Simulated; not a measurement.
# Structure: 2H-MoTe₂ 6 layers, 2H (AA')

2H-MoTe₂ 6 layers, 2H (AA'); a = 3.498 Å in the plane. The picture shows the structure after relaxing cell and atoms with PBE with D3(BJ) dispersion.

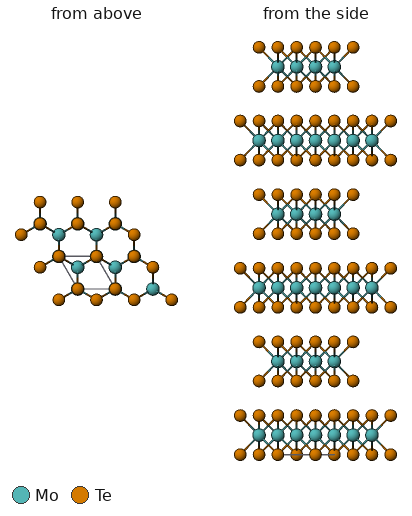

Six layers lie on one another. The gap between them, from the highest nuclei of one to the lowest of the next, measures 3.21 Å, and no bonds cross it. The closest atoms on its two sides are 3.80 Å apart. Each Mo has six Te neighbours, 2.72 Å away, at the corners of a trigonal prism. Seen from above, the lower neighbours of Mo hide right under the upper ones, as in any trigonal prism that stands upright.

The run (cell relaxation, PBE-D3(BJ), Te2Mo, 18 atoms, k-mesh 12×12×1, cutoff 420 eV) took 24 min on 4 threads of Arm Neoverse V1, shared host.
